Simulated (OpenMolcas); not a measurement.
# Nb⁴⁺ complex: multiconfigurational calculation

System: Nb⁴⁺ with 6 ligands (NH3; octahedron, 2.1 Å), with no charges around it.
Method: state-averaged CASSCF, active space 1 electron in the shell 4d, basis ANO-RCC-VTZP on the metal and ANO-RCC-VDZP on the ligands, DKH2 scalar Hamiltonian, spin-orbit coupling by RASSI with atomic mean-field integrals (OpenMolcas).

**The program's output (extracts)**
```
--- SEWARD ---
Basis set label: NB.ANO-RCC...7S6P4D2F1G.

      Electronic valence basis set:
      ------------------
      Associated Effective Charge  41.000000 au
      Associated Actual Charge     41.000000 au
      Nuclear Model: Point charge

      Shell  nPrim  nBasis  Cartesian Spherical Contaminant
         s      21       7        X
         p      18       6        X
         d      13       4                 X
         f       6       2                 X
         g       4       1                 X
                  Relativistic Douglas-Kroll-Hess integrals:
                    - DKH order of Hamiltonian: 2
                    - DKH order of Properties : 0
                  Atomic mean-field integrals
--- RASSCF ---
Wave function specifications:
      -----------------------------

      Number of closed shell electrons          96
      Number of electrons in active shells       1
      Max number of holes in RAS1 space          0
      Max nr of electrons in RAS3 space          0
      Number of inactive orbitals               48
      Number of active orbitals                  5
      Number of secondary orbitals             189
      Spin quantum number                      0.5
      State symmetry                             1
Orbital specifications:
      -----------------------

      Symmetry species                           1   2
                                                ag  au
      Frozen orbitals                            0   0
      Inactive orbitals                         24  24
      Active orbitals                            5   0
      RAS1 orbitals                              0   0
      RAS2 orbitals                              5   0
      RAS3 orbitals                              0   0
      Secondary orbitals                        94  95
      Deleted orbitals                           0   0
      Number of basis functions                123 119
      Number of CSFs                             5
      Number of root(s) required                 5
      Iter CI   SX   CI       RASSCF       Energy    max ROT     max BLB   max BLB  Level Ln srch  Step   QN
          iter iter root      energy       change     param      element    value   shift minimum  type update
 Nr of preliminary CI iterations:   1
      Total energies have been shifted. Add                -4000.00 au
        1   1   13    0  -152.07239425    0.00E+00   1.26E-01*  23  27 1  3.33E-01*  0.67   0.00    SX    NO
        2   1   13    0  -152.55622229   -4.84E-01*  7.66E-02   23  27 1  2.08E-01*  0.73   0.00    SX    NO
        3   1   13    0  -152.65384799   -9.76E-02* -3.68E-02   23  27 1  1.06E-01*  0.80   0.00    SX    NO
        4   1   12    0  -152.67768698   -2.38E-02* -2.01E-02   23  27 1  5.92E-02*  0.81   0.00    SX    NO
        5   1   12    0  -152.68534207   -7.66E-03* -2.47E-02   23  27 1  3.44E-02*  0.82   2.39    LS   YES
        6   1   11    0  -152.68920981   -3.87E-03*  5.90E-03   21  45 1  4.84E-03*  0.82   1.13    QN   YES
        7   1   10    0  -152.68944870   -2.39E-04*  2.37E-03   21  65 1  1.62E-03*  0.82   1.41    LS   YES
        8   1   10    0  -152.68947032   -2.16E-05* -1.15E-03   21  51 1  1.89E-03*  0.82   1.01    QN   YES
        9   1    9    0  -152.68948918   -1.89E-05* -4.86E-04   21  51 1  7.28E-04*  0.82   1.42    LS   YES
       10   1    9    0  -152.68949101   -1.82E-06* -1.96E-04    8  46 2 -4.23E-04*  0.82   1.00    QN   YES
       11   1    8    0  -152.68949216   -1.15E-06* -1.28E-04   16  28 1  1.92E-04*  0.82   1.66    LS   YES
       12   1    8    0  -152.68949237   -2.13E-07* -6.25E-05    6  27 1  2.10E-04*  0.82   1.00    QN   YES
       13   1    7    0  -152.68949251   -1.37E-07* -6.36E-05   16  28 1  7.93E-05   0.82   1.53    QN   YES
       14   1    6    0  -152.68949255   -4.28E-08* -1.58E-05    6  27 1 -2.46E-05   0.82   1.18    QN   YES
       15   1    5    0  -152.68949255   -4.03E-09  -7.01E-06    6  27 1 -1.01E-05   0.82   1.37    QN   YES
      Convergence after 15 iterations
       16   1    5    0  -152.68949255   -6.87E-10  -7.01E-06   24  25 1  2.33E-06   0.82   1.37    QN   YES
      Natural orbitals and occupation numbers for root  1
      sym 1:   0.000000   1.000000   0.000000  -0.000000   0.000000
      Natural orbitals and occupation numbers for root  2
      sym 1:   1.000000   0.000000   0.000000   0.000000   0.000000
      Natural orbitals and occupation numbers for root  3
      sym 1:   0.000000  -0.000000   1.000000  -0.000000   0.000000
::    RASSCF root number  1 Total energy:  -4152.77502034
::    RASSCF root number  2 Total energy:  -4152.77270126
::    RASSCF root number  3 Total energy:  -4152.77270126
::    RASSCF root number  4 Total energy:  -4152.56351995
::    RASSCF root number  5 Total energy:  -4152.56351995
--- RASSI ---
SPIN-FREE ENERGIES:
  (Shifted by EMIN (a.u.) =      -4152.7750203432)

 SF State       Relative EMIN(au)   Rel lowest level(eV)    D:o, cm**(-1)

     1             0.0000000000        0.0000000000              0.0000
     2             0.0023190799        0.0631053792            508.9792
     3             0.0023190799        0.0631053792            508.9792
     4             0.2115003935        5.7552188980          46418.9709
     5             0.2115003935        5.7552188980          46418.9709
     Dipole printing threshold changed to   1.00000000E+00
Eigenvalues of complex Hamiltonian:
   -----------------------------------
  (Shifted by EMIN (a.u.) =      -4152.7750203432)

 SO State       Relative EMIN(au)   Rel lowest level(eV)    D:o, cm**(-1)

     1            -0.0008049963        0.0000000000              0.0000
     2            -0.0008049963        0.0000000000              0.0000
     3             0.0009839022        0.0486784085            392.6178
     4             0.0009839022        0.0486784085            392.6178
     5             0.0043505697        0.1402900999           1131.5160
     6             0.0043505697        0.1402900999           1131.5160
     7             0.2115505669        5.7784892529          46606.6590
     8             0.2115505669        5.7784892529          46606.6590
     9             0.2115589043        5.7787161246          46608.4888
    10             0.2115589043        5.7787161246          46608.4888
Weights of the five most important spin-orbit-free states for each spin-orbit state.

 SO State  Total energy (au)           Spin-free states, spin, and weights
 -------------------------------------------------------------------------------------------------------
    1        -0.000805       1 0.5  0.8506    3 0.5  0.0746    2 0.5  0.0746    4 0.5  0.0001    5 0.5  0.0001
    2        -0.000805       1 0.5  0.8506    3 0.5  0.0746    2 0.5  0.0746    4 0.5  0.0001    5 0.5  0.0001
    3         0.000984       2 0.5  0.4999    3 0.5  0.4999    5 0.5  0.0001    4 0.5  0.0001    1 0.5  0.0000
    4         0.000984       2 0.5  0.4999    3 0.5  0.4999    5 0.5  0.0001    4 0.5  0.0001    1 0.5  0.0000
    5         0.004351       3 0.5  0.4254    2 0.5  0.4254    1 0.5  0.1492    4 0.5  0.0000    5 0.5  0.0000
    6         0.004351       3 0.5  0.4254    2 0.5  0.4254    1 0.5  0.1492    4 0.5  0.0000    5 0.5  0.0000
    7         0.211551       5 0.5  0.4999    4 0.5  0.4999    1 0.5  0.0002    3 0.5  0.0000    2 0.5  0.0000
    8         0.211551       4 0.5  0.4999    5 0.5  0.4999    1 0.5  0.0002    2 0.5  0.0000    3 0.5  0.0000
    9         0.211559       5 0.5  0.4999    4 0.5  0.4999    3 0.5  0.0001    2 0.5  0.0001    1 0.5  0.0000
   10         0.211559       4 0.5  0.4999    5 0.5  0.4999    2 0.5  0.0001    3 0.5  0.0001    1 0.5  0.0000
 -------------------------------------------------------------------------------------------------------
```

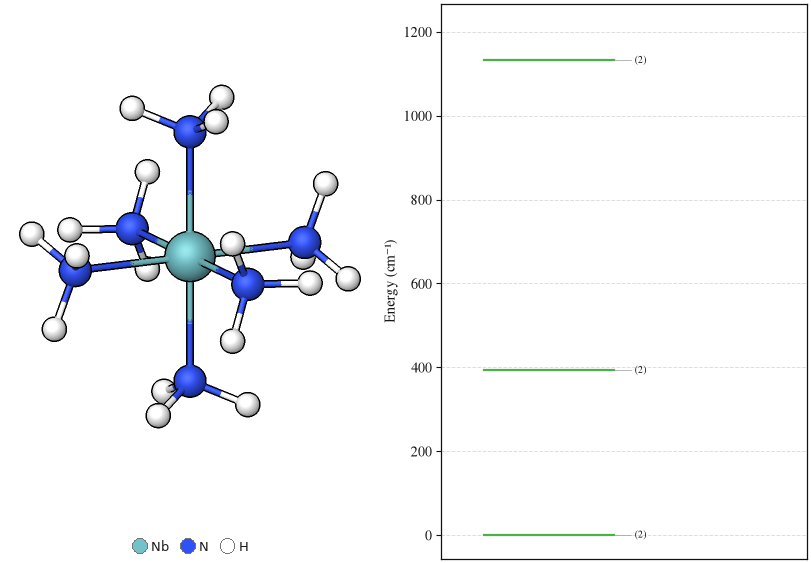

Figure 1. Nb⁴⁺ (4d) with 6 ligands, NH₃, at 2.1 Å (arrangement: octahedron, Ci), and its levels. Labels give the representation in O, Td, D4 or D3 as the site allows (double group for half-integer spin) where it could be assigned and, in brackets, the degeneracy; spin-free states, where drawn, share the zero of the spin-orbit levels. The ground level is a Kramers doublet, 100 % from states of spin multiplicity 2. Its principal g values are 0.74, 0.74 and 1.15. The next level lies at 393 cm⁻¹. The active orbitals hold 71 to 89 % metal character (Löwdin), and the Mulliken charge of the metal is +2.04.

**The input**
```
&GATEWAY
Coord
25

Nb 0.0 0.0 0.0
N 2.100000 0.000000 0.000000
H 2.482099 0.945728 0.000000
H 2.482099 -0.472864 0.819024
H 2.482099 -0.472864 -0.819024
N 0.000000 2.100000 0.000000
H 0.000000 2.482099 0.945728
H 0.819024 2.482099 -0.472864
H -0.819024 2.482099 -0.472864
N -2.100000 0.000000 0.000000
H -2.482099 -0.945728 0.000000
H -2.482099 0.472864 -0.819024
H -2.482099 0.472864 0.819024
N 0.000000 -2.100000 0.000000
H 0.000000 -2.482099 -0.945728
H -0.819024 -2.482099 0.472864
H 0.819024 -2.482099 0.472864
N 0.000000 0.000000 2.100000
H 0.945728 0.000000 2.482099
H -0.472864 0.819024 2.482099
H -0.472864 -0.819024 2.482099
N 0.000000 0.000000 -2.100000
H -0.945728 0.000000 -2.482099
H 0.472864 -0.819024 -2.482099
H 0.472864 0.819024 -2.482099
Basis=Nb.ANO-RCC-VTZP,H.ANO-RCC-VDZP,N.ANO-RCC-VDZP
Group=XYZ
NoMove
AngMom=0.0 0.0 0.0
AMFI
RICD
&SEWARD
&RASSCF
FileOrb=start.orb
Symmetry=1
Spin=2
nActEl=1 0 0
Inactive=24 24
Ras2=5 0
CIRoot=5 5 1
SDav=5
CIMx=300
Iter=150 100
PrWF=0.3
OrbListing=Nothing
MaxOrb=0
LevShft=1.0
>>> COPY $Project.JobIph JOB001
&RASSI
NrOfJobIphs=1 5
1 2 3 4 5
IphNames
JOB001
EJob
SpinOrbit
DIPRint=1.0
SOCoupling=1000.0
Subsets=2
Property=9
'ANGMOM' 1 'ANGMOM' 2 'ANGMOM' 3 'MLTPL  1' 1 'MLTPL  1' 2 'MLTPL  1' 3
'AMFI' 1 'AMFI' 2 'AMFI' 3
SOProperty=3
'ANGMOM' 1 'ANGMOM' 2 'ANGMOM' 3
```

The file start.orb holds starting orbitals from an earlier step. A driver script formed the levels outside the program, from RASSI's spin-orbit matrix and the active-space energies, averaged over the components of each term or state.

Run as:
```bash
OMP_NUM_THREADS=1 MOLCAS_MEM=2457 MOLCAS_PROJECT=a pymolcas a.inp > a.log  # once for each step of the input, in one work folder
```

**Key numbers**

- outcome: converged
- energy of the lowest spin-free term: −4152.77502 hartree
- energy of the lowest spin-orbit level: −4152.77583 hartree
- largest spread among components of a term: 0.0 cm⁻¹
- hardware: 1 thread of Intel Xeon (Sapphire Rapids), 64 GiB of memory available, shared host
- wall time: 32 s

**Remarks**

To bear in mind: covalent bonds, ligand orbitals missing from the active space; distances are set from ionic radii, not optimised.
